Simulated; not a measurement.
Nb wire along [100], 12 atoms a period: electronic bands.

Computed with an electronic-structure code: DFT PBE, plane waves, PAW; bands of a perfect wire; PAW set soft_1. Settings: cutoff 420 eV, 1×1×25 k-mesh, smearing width 0.05 eV, PAW set soft 1. The program's warnings: xc potential rough in thin density.

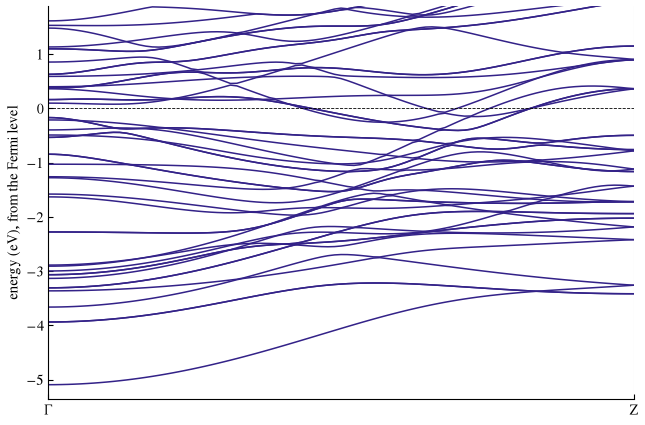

Electronic bands along the path.

What are the main numbers here, and why do they look so?

Of the bands kept, 5 cross the Fermi level on this path. An even count of 156 valence electrons could fill 78 bands, but bands overlap in energy here, so the system is a metal.

Measured cost: 58 s on 4 threads of Arm Neoverse V2, shared host (SCF, bands and DOS, PBE, Nb, 12 atoms, k-mesh 1×1×25, cutoff 420 eV).

[Hosts, paths, dates, database ids (printed as entryN), source tags and the programs' standing remarks are cut or masked in the printed files.]
